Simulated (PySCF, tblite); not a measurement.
# C2H4O2: Lewis adducts, NMR shifts, part 2 of 3

tblite 0.8.0 and PySCF 2.14.0. Atoms count from 0. The steps go on from the part before.

## Step 10: Harmonic vibrations (C₂H₅O₂−): PBE0-D3(BJ)/ma-def2-SVP

What the job is given:

```
{"job": {"xc": "PBE0", "basis": "ma-def2-SVP", "d3": "d3bj", "grid": 2, "kind": "hessian"}, "charge": -1, "multiplicity": 1}
C     -0.967166    -0.234348     0.068992
O      0.298280    -0.754016     0.248883
C      1.363507     0.183420    -0.296714
O      1.278275     1.405958     0.091635
H     -1.262200    -0.195472    -1.009550
H     -1.700459    -0.877671     0.591333
H     -1.046260     0.799335     0.461164
H      2.276817    -0.403149     0.024308
H      1.250316     0.013453    -1.423385
```

The program printed:

```text
coarse grid: 7448 points
cycle   1  E = -228.9988423932  dE =  3.608e-01  |g| = 9.519e-01  |ddm| = 2.886e+00
cycle   2  E = -225.9859383998  dE =  3.013e+00  |g| = 2.923e+00  |ddm| = 1.801e+01
cycle   3  E = -229.1237157756  dE = -3.138e+00  |g| = 5.560e-01  |ddm| = 1.788e+01
cycle   4  E = -229.1862911153  dE = -6.258e-02  |g| = 2.365e-01  |ddm| = 7.797e-01
cycle   5  E = -229.1962739806  dE = -9.983e-03  |g| = 8.213e-02  |ddm| = 3.313e-01
cycle   6  E = -229.1974967975  dE = -1.223e-03  |g| = 2.444e-02  |ddm| = 9.615e-02
cycle   7  E = -229.1976282480  dE = -1.315e-04  |g| = 2.781e-03  |ddm| = 2.780e-02
cycle   8  E = -229.1976301308  dE = -1.883e-06  |g| = 4.076e-04  |ddm| = 4.513e-03
final grid: 71696 points
cycle   9  E = -229.2417202581  dE = -6.670e-06  |g| = 1.069e-02  |ddm| = 2.453e-02
cycle  10  E = -229.2416905732  dE =  2.968e-05  |g| = 1.657e-02  |ddm| = 2.290e-02
cycle  11  E = -229.2417415902  dE = -5.102e-05  |g| = 1.174e-03  |ddm| = 1.591e-02
cycle  12  E = -229.2417419119  dE = -3.217e-07  |g| = 1.953e-04  |ddm| = 1.603e-03
cycle  13  E = -229.2417419159  dE = -4.018e-09  |g| = 1.367e-04  |ddm| = 3.419e-04
cycle  14  E = -229.2417419197  dE = -3.743e-09  |g| = 1.443e-05  |ddm| = 1.504e-04
cycle  15  E = -229.2417419197  dE = -4.684e-11  |g| = 2.590e-06  |ddm| = 3.437e-05
converged SCF energy = -229.2417419197

mode    cm-1
  1     160.8
  2     173.7
  3     317.4
  4     534.6
  5     739.2
  6    1096.1
  7    1148.4
  8    1171.0
  9    1201.5
 10    1246.6
 11    1353.4
 12    1376.9
 13    1417.1
 14    1441.9
 15    1483.6
 16    1508.1
 17    2569.6
 18    2720.1
 19    2888.5
 20    3008.9
 21    3060.8
ZPE 183.138  H(298)-E 198.462  G(298)-E 111.644 kJ/mol  S 291.19 J/(mol K)
```

Wall time 56 s (1 thread of Intel Xeon 6975P-C, shared host); peak memory 1.5 GiB.

Zero-point energy 183.14 kJ/mol (xTB gave 174.58).

## Step 11: Single point (C₂H₅O₂−): wB97X-D3(BJ)/ma-def2-TZVP

Geometry: PBE0-D3(BJ)/ma-def2-SVP.

The job, as its differences from that of step 10:

```diff
@@ -1,2 +1,2 @@
-{"job": {"xc": "PBE0", "basis": "ma-def2-SVP", "d3": "d3bj", "grid": 2, "kind": "hessian"}, "charge": -1, "multiplicity": 1}
+{"job": {"kind": "sp", "xc": "wB97X", "basis": "ma-def2-TZVP", "d3": "d3bj", "grid": 2}, "charge": -1, "multiplicity": 1}
 C     -0.967166    -0.234348     0.068992
```

The program printed:

```text
coarse grid: 7448 points
cycle   1  E = -229.5977052326  dE =  4.131e-01  |g| = 1.051e+00  |ddm| = 1.973e+00
cycle   2  E = -229.4513831610  dE =  1.463e-01  |g| = 1.428e+00  |ddm| = 2.827e+00
cycle   3  E = -229.8145118937  dE = -3.631e-01  |g| = 1.081e-01  |ddm| = 2.048e+00
cycle   4  E = -229.8157955508  dE = -1.284e-03  |g| = 7.758e-02  |ddm| = 1.335e-01
cycle   5  E = -229.8168054686  dE = -1.010e-03  |g| = 8.333e-03  |ddm| = 6.692e-02
cycle   6  E = -229.8168258645  dE = -2.040e-05  |g| = 3.010e-03  |ddm| = 2.989e-02
cycle   7  E = -229.8168286586  dE = -2.794e-06  |g| = 7.561e-04  |ddm| = 8.503e-03
final grid: 71696 points
cycle   8  E = -229.8162490053  dE = -3.082e-05  |g| = 6.074e-03  |ddm| = 2.627e-02
cycle   9  E = -229.8162477468  dE =  1.258e-06  |g| = 6.708e-03  |ddm| = 6.572e-03
cycle  10  E = -229.8162547753  dE = -7.028e-06  |g| = 3.126e-04  |ddm| = 3.628e-03
cycle  11  E = -229.8162548050  dE = -2.973e-08  |g| = 1.439e-04  |ddm| = 6.681e-04
cycle  12  E = -229.8162548113  dE = -6.253e-09  |g| = 3.653e-05  |ddm| = 2.275e-04
converged SCF energy = -229.8162548113
```

It took 3 s on 1 thread of Intel Xeon 6975P-C, shared host; peak memory 0.7 GiB.

## Step 12: Single point (C₂H₅O₂−): wB97X-D3(BJ)/ma-def2-TZVP in dichloromethane

Geometry: PBE0-D3(BJ)/ma-def2-SVP.

The job, as its differences from that of step 11:

```diff
@@ -1,2 +1,2 @@
-{"job": {"kind": "sp", "xc": "wB97X", "basis": "ma-def2-TZVP", "d3": "d3bj", "grid": 2}, "charge": -1, "multiplicity": 1}
+{"job": {"kind": "sp", "xc": "wB97X", "basis": "ma-def2-TZVP", "d3": "d3bj", "grid": 2, "solvent": "dichloromethane"}, "charge": -1, "multiplicity": 1}
 C     -0.967166    -0.234348     0.068992
```

The program printed:

```text
final grid: 71696 points
cycle   1  E = -229.9098257448  dE = -2.632e-03  |g| = 3.825e-02  |ddm| = 3.618e-01
cycle   2  E = -229.9100398758  dE = -2.141e-04  |g| = 3.892e-02  |ddm| = 9.360e-02
cycle   3  E = -229.9103009567  dE = -2.611e-04  |g| = 5.853e-03  |ddm| = 3.242e-02
cycle   4  E = -229.9103228498  dE = -2.189e-05  |g| = 3.462e-03  |ddm| = 2.582e-02
cycle   5  E = -229.9103272374  dE = -4.388e-06  |g| = 9.360e-04  |ddm| = 8.914e-03
cycle   6  E = -229.9103276078  dE = -3.704e-07  |g| = 4.191e-04  |ddm| = 2.057e-03
cycle   7  E = -229.9103276895  dE = -8.166e-08  |g| = 1.036e-04  |ddm| = 9.525e-04
cycle   8  E = -229.9103276992  dE = -9.735e-09  |g| = 2.191e-05  |ddm| = 4.661e-04
converged SCF energy = -229.9103276992
```

It took 3.2 s on 1 thread of Intel Xeon 6975P-C, shared host; peak memory 0.74 GiB.

## Step 13: Single point (C₂H₄O₂): wB97X-D3(BJ)/ma-def2-TZVP in dichloromethane

Geometry: PBE0-D3(BJ)/ma-def2-SVP.

What the job is given:

```
{"job": {"kind": "sp", "xc": "wB97X", "basis": "ma-def2-TZVP", "d3": "d3bj", "grid": 2, "solvent": "dichloromethane"}, "charge": 0, "multiplicity": 1}
C     -1.009764    -0.175169     0.065821
O      0.306831    -0.701873     0.168915
C      1.304648     0.140592    -0.075408
O      1.184663     1.295666    -0.374953
H     -1.200484     0.195778    -0.951870
H     -1.688772    -1.001917     0.302764
H     -1.153114     0.652029     0.776352
H      2.272992    -0.387749     0.039545
```

The program printed:

```text
final grid: 66320 points
cycle   1  E = -229.2285983701  dE = -6.161e-04  |g| = 2.670e-02  |ddm| = 1.276e-01
cycle   2  E = -229.2285936336  dE =  4.737e-06  |g| = 3.164e-02  |ddm| = 3.448e-02
cycle   3  E = -229.2287577943  dE = -1.642e-04  |g| = 3.308e-03  |ddm| = 1.560e-02
cycle   4  E = -229.2287628034  dE = -5.009e-06  |g| = 2.080e-03  |ddm| = 7.956e-03
cycle   5  E = -229.2287638245  dE = -1.021e-06  |g| = 3.670e-04  |ddm| = 2.124e-03
cycle   6  E = -229.2287638871  dE = -6.256e-08  |g| = 8.873e-05  |ddm| = 7.026e-04
cycle   7  E = -229.2287638924  dE = -5.306e-09  |g| = 3.528e-05  |ddm| = 3.054e-04
converged SCF energy = -229.2287638924
```

It took 2.5 s on 1 thread of Intel Xeon 6975P-C, shared host; peak memory 0.7 GiB.

## Step 14: Geometry optimisation with GFN2-xTB

This step treats C₃H₇O₂−, `CO[C@H](C)[O-]`.

What the job is given:

```
{"job": {"kind": "relax", "xc": "GFN2-xTB", "basis": "xTB"}, "charge": -1, "multiplicity": 1}
C     -0.993500    -0.181300     0.060500
O      0.296100    -0.693200     0.145900
C      1.322100     0.133000    -0.072200
O      1.182200     1.310300    -0.395600
H     -1.203700     0.191900    -0.940500
H     -1.699800    -1.003600     0.294000
H     -1.152700     0.657900     0.765300
H      2.284400    -0.378700     0.044600
C      1.741400     0.620600     1.312600
H      2.595700     1.309900     1.237100
H      0.890500     1.170000     1.798300
H      2.009500    -0.243300     1.953400
```

The program printed:

```text
step      E/eV     max force
  0    -494.30121   10.968
  1    -496.27871    5.010
  2    -497.00380    2.731
  3    -497.34759    1.521
  4    -497.51523    1.699
  5    -497.66390    1.310
  6    -497.73945    0.574
  7    -497.77073    0.509
  8    -497.79062    0.376
  9    -497.79713    0.243
 10    -497.80022    0.135
 11    -497.80274    0.137
 12    -497.80497    0.135
 13    -497.80703    0.146
 14    -497.80887    0.132
 15    -497.81043    0.119
 16    -497.81154    0.091
 17    -497.81234    0.087
 18    -497.81307    0.097
 19    -497.81373    0.082
 20    -497.81427    0.059
 21    -497.81469    0.069
 22    -497.81505    0.084
 23    -497.81538    0.073
 24    -497.81566    0.043
 25    -497.81595    0.042
 26    -497.81641    0.092
 27    -497.81734    0.165
 28    -497.81924    0.246
 29    -497.82238    0.299
 30    -497.82555    0.225
 31    -497.83096    0.202
 32    -497.83433    0.222
 33    -497.83909    0.264
 34    -497.83921    0.389
 35    -497.84515    0.176
 36    -497.84886    0.170
 37    -497.85833    0.326
 38    -497.86314    0.317
 39    -497.86966    0.177
 40    -497.87382    0.235
 41    -497.87857    0.269
 42    -497.88179    0.219
 43    -497.88571    0.134
 44    -497.88803    0.127
 45    -497.88995    0.129
 46    -497.89124    0.091
 47    -497.89216    0.063
 48    -497.89267    0.045
 49    -497.89291    0.039
 50    -497.89304    0.029
 51    -497.89310    0.022
 52    -497.89318    0.024
 53    -497.89328    0.023
 54    -497.89335    0.018
 55    -497.89339    0.019
 56    -497.89342    0.016
 57    -497.89345    0.013
 58    -497.89347    0.009
```

Along the way: (not every step is listed)

| step | energy from step 0 (eV) | largest force (eV/Å) |
| --- | --- | --- |
| 0 | 0.0000 | 10.9681 |
| 1 | -1.9775 | 5.0103 |
| 2 | -2.7026 | 2.7309 |
| 3 | -3.0464 | 1.5209 |
| 4 | -3.2140 | 1.6986 |
| 5 | -3.3627 | 1.3100 |
| 6 | -3.4382 | 0.5738 |
| 7 | -3.4695 | 0.5094 |
| 8 | -3.4894 | 0.3764 |
| 12 | -3.5038 | 0.1353 |
| 16 | -3.5103 | 0.0909 |
| 20 | -3.5131 | 0.0593 |
| 24 | -3.5144 | 0.0429 |
| 28 | -3.5180 | 0.2457 |
| 32 | -3.5331 | 0.2221 |
| 36 | -3.5476 | 0.1701 |
| 40 | -3.5726 | 0.2351 |
| 44 | -3.5868 | 0.1268 |
| 48 | -3.5915 | 0.0450 |
| 52 | -3.5920 | 0.0242 |
| 53 | -3.5921 | 0.0234 |
| 54 | -3.5921 | 0.0185 |
| 55 | -3.5922 | 0.0186 |
| 56 | -3.5922 | 0.0162 |
| 57 | -3.5922 | 0.0133 |
| 58 | -3.5923 | 0.0091 |

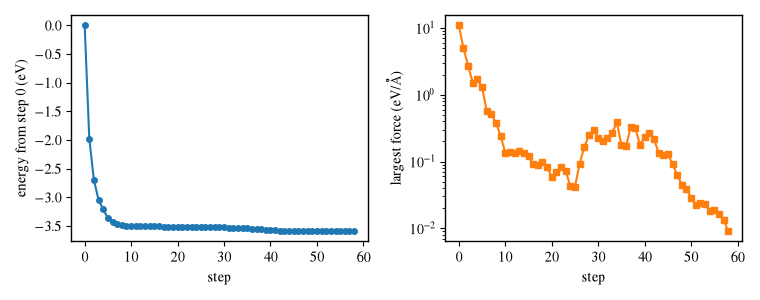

Energy and force, step by step.

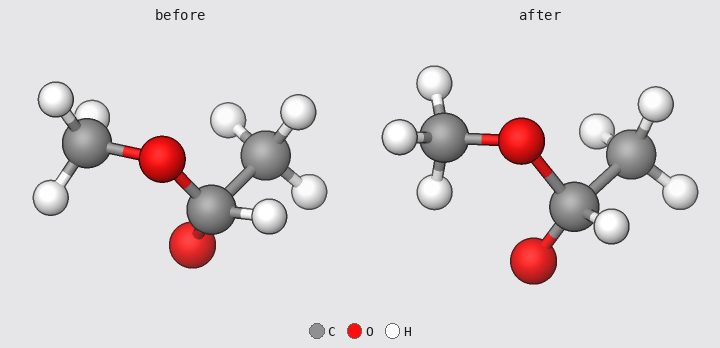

The geometry before (left) and after (right).

Distances of close pairs at the start and the end, largest changes first:

| bond | before (Å) | after (Å) | change (Å) |
| --- | --- | --- | --- |
| O1–C2 | 1.335 | 1.577 | +0.242 |
| C2–H7 | 1.096 | 1.136 | +0.040 |
| C2–O3 | 1.229 | 1.266 | +0.038 |
| C2–C8 | 1.527 | 1.563 | +0.036 |
| C8–H10 | 1.123 | 1.088 | -0.035 |
| C8–H11 | 1.109 | 1.089 | -0.020 |
| C0–H4 | 1.089 | 1.105 | +0.016 |
| C0–O1 | 1.390 | 1.378 | -0.012 |

The next job starts from the end point, and lists it.

## Step 15: Infrared spectrum with GFN2-xTB

What the job is given:

```
{"job": {"kind": "ir", "xc": "GFN2-xTB", "basis": "xTB"}, "charge": -1, "multiplicity": 1}
C     -1.038414    -0.238733     0.124330
O      0.199323    -0.766023     0.422250
C      1.369998     0.216226     0.032081
O      1.052851     1.078338    -0.839789
H     -0.882186     0.631269    -0.538259
H     -1.659480    -0.982478    -0.398438
H     -1.579476     0.088846     1.032144
H      2.128224    -0.569666    -0.280401
C      1.838028     0.757763     1.421811
H      2.799268     1.259267     1.305113
H      1.108932     1.478065     1.788408
H      1.935165    -0.059576     2.134306
```

The program printed:

```text
mode    cm-1     km/mol
  1      54.8     12.80
  2     178.9      0.14
  3     223.5      3.15
  4     333.3      6.73
  5     351.4      3.03
  6     457.4     45.36
  7     534.5    232.53
  8     649.6     29.08
  9     857.8     61.88
 10     987.7     42.89
 11    1035.0     74.07
 12    1075.2    116.29
 13    1139.5     40.80
 14    1157.0      5.18
 15    1263.1     54.49
 16    1331.7     10.60
 17    1345.0     20.79
 18    1369.9     46.81
 19    1447.1    425.23
 20    1477.2      1.46
 21    1494.8     10.15
 22    1502.9     16.47
 23    1509.0     24.81
 24    2385.0    468.34
 25    2753.3    200.55
 26    2798.0     29.40
 27    2841.5    198.67
 28    2979.8    109.51
 29    2994.5     85.96
 30    3009.7     72.13
ZPE 248.453  H(298)-E 267.679  G(298)-E 171.605 kJ/mol  S 322.23 J/(mol K)
```

The strongest bands and the atoms that carry them (share of the mass-weighted mode):

| cm⁻¹ | km/mol | atoms |
| --- | --- | --- |
| 534 | 232.5 | O1 37 %, C2 33 % |
| 1075 | 116.3 | C0 46 %, O1 32 % |
| 1447 | 425.2 | C2 46 %, O3 20 % |
| 2385 | 468.3 | H7 95 % |
| 2753 | 200.6 | H6 83 % |
| 2842 | 198.7 | H5 83 %, H6 11 % |
| 2980 | 109.5 | H9 92 % |
| 2994 | 86.0 | H11 93 % |

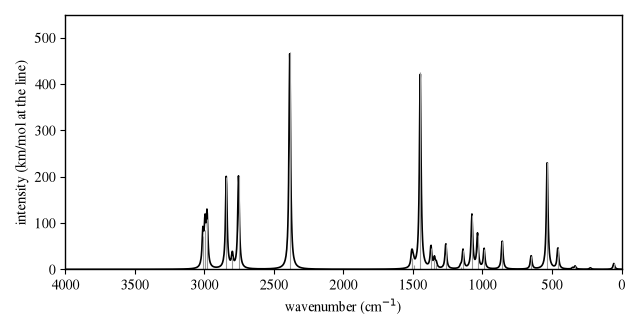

The infrared spectrum from these modes, unscaled. Lines are broadened to a width of 14 cm⁻¹ (Lorentzian).

## Step 16: Optimising the geometry at PBE0-D3(BJ)/ma-def2-SVP

This step treats C₃H₇O₂−, `CO[C@H](C)[O-]`.

The job, as its differences from that of step 15:

```diff
@@ -1,2 +1,2 @@
-{"job": {"kind": "ir", "xc": "GFN2-xTB", "basis": "xTB"}, "charge": -1, "multiplicity": 1}
+{"job": {"xc": "PBE0", "basis": "ma-def2-SVP", "d3": "d3bj", "grid": 1, "kind": "geom"}, "charge": -1, "multiplicity": 1}
 C     -1.038414    -0.238733     0.124330
```

The program printed:

```text
step   0  E = -268.48769084  max force = 0.017299
step   1  E = -268.48933581  max force = 0.002303
step   2  E = -268.48947209  max force = 0.001257
step   3  E = -268.48955289  max force = 0.000957
step   4  E = -268.48958752  max force = 0.000937
step   5  E = -268.48960634  max force = 0.000326
step   6  E = -268.48962479  max force = 0.000530
step   7  E = -268.48963629  max force = 0.000288
optimisation converged
```

Wall time 23 s (1 thread of Intel Xeon 6975P-C, shared host); peak memory 0.54 GiB.

The steps of the relaxation:

| step | energy from step 0 (eV) | largest force component (eV/Å) |
| --- | --- | --- |
| 0 | 0.0000 | 0.8896 |
| 1 | -0.0448 | 0.1184 |
| 2 | -0.0485 | 0.0646 |
| 3 | -0.0507 | 0.0492 |
| 4 | -0.0516 | 0.0482 |
| 5 | -0.0521 | 0.0168 |
| 6 | -0.0526 | 0.0273 |
| 7 | -0.0529 | 0.0148 |

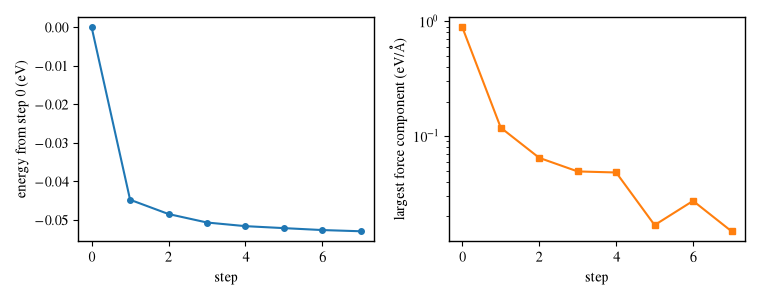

Energy and largest force along the relaxation.

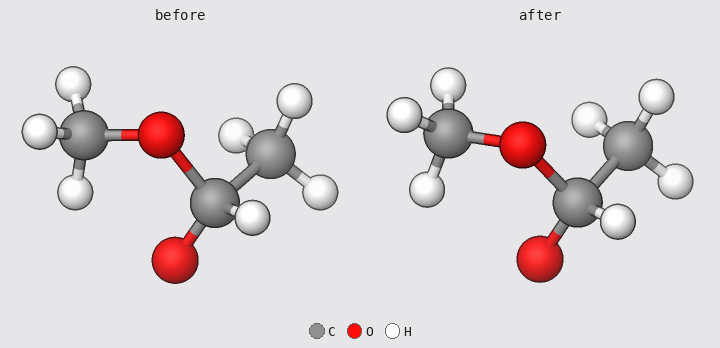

The geometry before (left) and after (right).

Close pairs (by a distance rule), those that changed most:

| bond | before (Å) | after (Å) | change (Å) |
| --- | --- | --- | --- |
| O1–C2 | 1.577 | 1.545 | -0.032 |
| C2–O3 | 1.266 | 1.286 | +0.020 |
| C2–C8 | 1.563 | 1.546 | -0.017 |
| C8–H11 | 1.089 | 1.105 | +0.016 |
| C8–H10 | 1.088 | 1.104 | +0.015 |
| C8–H9 | 1.090 | 1.104 | +0.013 |
| C0–H6 | 1.106 | 1.118 | +0.011 |
| C0–H5 | 1.101 | 1.108 | +0.007 |

The next job starts from the end point, and lists it.

| at the end point | value |
| --- | --- |
| point group (found at 0.08 Å tolerance) | C1 |
| rotational constants (GHz, main isotopes) | 7.567, 4.272, 3.390 |

## Step 17: Harmonic vibrations (C₃H₇O₂−): PBE0-D3(BJ)/ma-def2-SVP

What the job is given:

```
{"job": {"xc": "PBE0", "basis": "ma-def2-SVP", "d3": "d3bj", "grid": 2, "kind": "hessian"}, "charge": -1, "multiplicity": 1}
C     -0.977947    -0.256459     0.100687
O      0.294142    -0.786804     0.183857
C      1.407194     0.269469     0.002500
O      1.107894     1.221901    -0.808386
H     -1.013568     0.556855    -0.651179
H     -1.686536    -1.055954    -0.194164
H     -1.347932     0.167193     1.066576
H      2.226054    -0.438847    -0.333676
C      1.752371     0.709201     1.444407
H      2.646632     1.355825     1.417279
H      0.920503     1.302772     1.861639
H      1.949829    -0.153122     2.106204
```

The program printed:

```text
coarse grid: 9776 points
cycle   1  E = -268.2260242507  dE =  4.120e-01  |g| = 9.770e-01  |ddm| = 3.428e+00
cycle   2  E = -264.0314805264  dE =  4.195e+00  |g| = 3.073e+00  |ddm| = 3.139e+02
cycle   3  E = -268.3211867381  dE = -4.290e+00  |g| = 6.963e-01  |ddm| = 3.138e+02
cycle   4  E = -268.4264819300  dE = -1.053e-01  |g| = 2.238e-01  |ddm| = 8.562e-01
cycle   5  E = -268.4347731763  dE = -8.291e-03  |g| = 1.531e-01  |ddm| = 4.952e-01
cycle   6  E = -268.4391884979  dE = -4.415e-03  |g| = 3.038e-02  |ddm| = 2.030e-01
cycle   7  E = -268.4393823628  dE = -1.939e-04  |g| = 5.930e-03  |ddm| = 4.394e-02
cycle   8  E = -268.4393899848  dE = -7.622e-06  |g| = 2.630e-03  |ddm| = 1.148e-02
final grid: 93648 points
cycle   9  E = -268.4896384551  dE = -3.455e-06  |g| = 1.405e-02  |ddm| = 4.598e-02
cycle  10  E = -268.4895790948  dE =  5.936e-05  |g| = 2.248e-02  |ddm| = 3.879e-02
cycle  11  E = -268.4896771526  dE = -9.806e-05  |g| = 1.947e-03  |ddm| = 2.700e-02
cycle  12  E = -268.4896779821  dE = -8.296e-07  |g| = 2.909e-04  |ddm| = 2.842e-03
cycle  13  E = -268.4896779952  dE = -1.305e-08  |g| = 1.466e-04  |ddm| = 4.516e-04
cycle  14  E = -268.4896779996  dE = -4.397e-09  |g| = 1.797e-05  |ddm| = 2.204e-04
cycle  15  E = -268.4896779997  dE = -6.384e-11  |g| = 7.093e-06  |ddm| = 4.318e-05
converged SCF energy = -268.4896779997

mode    cm-1
  1      95.3
  2     139.5
  3     237.6
  4     320.4
  5     368.3
  6     461.9
  7     557.6
  8     684.7
  9     873.5
 10    1005.2
 11    1084.0
 12    1120.3
 13    1170.7
 14    1181.5
 15    1310.3
 16    1315.9
 17    1324.0
 18    1382.7
 19    1432.5
 20    1438.6
 21    1455.3
 22    1475.3
 23    1484.1
 24    2697.7
 25    2891.9
 26    2997.4
 27    3010.3
 28    3053.0
 29    3107.6
 30    3117.2
ZPE 255.966  H(298)-E 274.953  G(298)-E 179.157 kJ/mol  S 321.30 J/(mol K)
```

Wall time 2.3 min (1 thread of Intel Xeon 6975P-C, shared host); peak memory 1.8 GiB.

Zero-point energy 255.97 kJ/mol (xTB gave 248.45).

## Step 18: Single point (C3H7O2−): wB97X-D3(BJ)/ma-def2-TZVP

Geometry: PBE0-D3(BJ)/ma-def2-SVP.

The job, as its differences from that of step 17:

```diff
@@ -1,2 +1,2 @@
-{"job": {"xc": "PBE0", "basis": "ma-def2-SVP", "d3": "d3bj", "grid": 2, "kind": "hessian"}, "charge": -1, "multiplicity": 1}
+{"job": {"kind": "sp", "xc": "wB97X", "basis": "ma-def2-TZVP", "d3": "d3bj", "grid": 2}, "charge": -1, "multiplicity": 1}
 C     -0.977947    -0.256459     0.100687
```

The program printed:

```text
coarse grid: 9776 points
cycle   1  E = -268.9515748320  dE =  5.296e-01  |g| = 1.066e+00  |ddm| = 2.302e+00
cycle   2  E = -268.7892728391  dE =  1.623e-01  |g| = 1.459e+00  |ddm| = 3.135e+00
cycle   3  E = -269.1747765502  dE = -3.855e-01  |g| = 1.367e-01  |ddm| = 2.400e+00
cycle   4  E = -269.1773466708  dE = -2.570e-03  |g| = 8.389e-02  |ddm| = 2.093e-01
cycle   5  E = -269.1785702019  dE = -1.224e-03  |g| = 1.341e-02  |ddm| = 1.111e-01
cycle   6  E = -269.1786202471  dE = -5.005e-05  |g| = 4.465e-03  |ddm| = 6.371e-02
cycle   7  E = -269.1786283186  dE = -8.071e-06  |g| = 9.088e-04  |ddm| = 4.025e-02
final grid: 93648 points
cycle   8  E = -269.1747136866  dE = -4.255e-05  |g| = 6.153e-03  |ddm| = 4.597e-02
cycle   9  E = -269.1747128408  dE =  8.457e-07  |g| = 6.725e-03  |ddm| = 1.528e-02
cycle  10  E = -269.1747200317  dE = -7.191e-06  |g| = 4.064e-04  |ddm| = 3.785e-03
cycle  11  E = -269.1747201055  dE = -7.376e-08  |g| = 1.846e-04  |ddm| = 3.795e-03
cycle  12  E = -269.1747201218  dE = -1.637e-08  |g| = 5.475e-05  |ddm| = 1.405e-03
cycle  13  E = -269.1747201256  dE = -3.784e-09  |g| = 3.920e-05  |ddm| = 1.130e-03
converged SCF energy = -269.1747201256
```

It took 6.7 s on 1 thread of Intel Xeon 6975P-C, shared host; peak memory 0.97 GiB.

## Step 19: Single point (C3H7O2−): wB97X-D3(BJ)/ma-def2-TZVP in dichloromethane

Geometry: PBE0-D3(BJ)/ma-def2-SVP.

The job, as its differences from that of step 18:

```diff
@@ -1,2 +1,2 @@
-{"job": {"kind": "sp", "xc": "wB97X", "basis": "ma-def2-TZVP", "d3": "d3bj", "grid": 2}, "charge": -1, "multiplicity": 1}
+{"job": {"kind": "sp", "xc": "wB97X", "basis": "ma-def2-TZVP", "d3": "d3bj", "grid": 2, "solvent": "dichloromethane"}, "charge": -1, "multiplicity": 1}
 C     -0.977947    -0.256459     0.100687
```

The program printed:

```text
final grid: 93648 points
cycle   1  E = -269.2644896383  dE = -2.936e-03  |g| = 3.851e-02  |ddm| = 6.878e-01
cycle   2  E = -269.2647328114  dE = -2.432e-04  |g| = 3.849e-02  |ddm| = 1.995e-01
cycle   3  E = -269.2649906466  dE = -2.578e-04  |g| = 6.029e-03  |ddm| = 4.239e-02
cycle   4  E = -269.2650123251  dE = -2.168e-05  |g| = 3.651e-03  |ddm| = 4.790e-02
cycle   5  E = -269.2650170707  dE = -4.746e-06  |g| = 8.715e-04  |ddm| = 1.637e-02
cycle   6  E = -269.2650173956  dE = -3.249e-07  |g| = 4.350e-04  |ddm| = 2.448e-03
cycle   7  E = -269.2650174710  dE = -7.545e-08  |g| = 1.100e-04  |ddm| = 1.122e-03
cycle   8  E = -269.2650174834  dE = -1.234e-08  |g| = 3.174e-05  |ddm| = 7.721e-04
cycle   9  E = -269.2650174843  dE = -9.157e-10  |g| = 1.407e-05  |ddm| = 1.418e-04
converged SCF energy = -269.2650174843
```

It took 7 s on 1 thread of Intel Xeon 6975P-C, shared host; peak memory 1.1 GiB.

(Continued in part 3 of 3.)
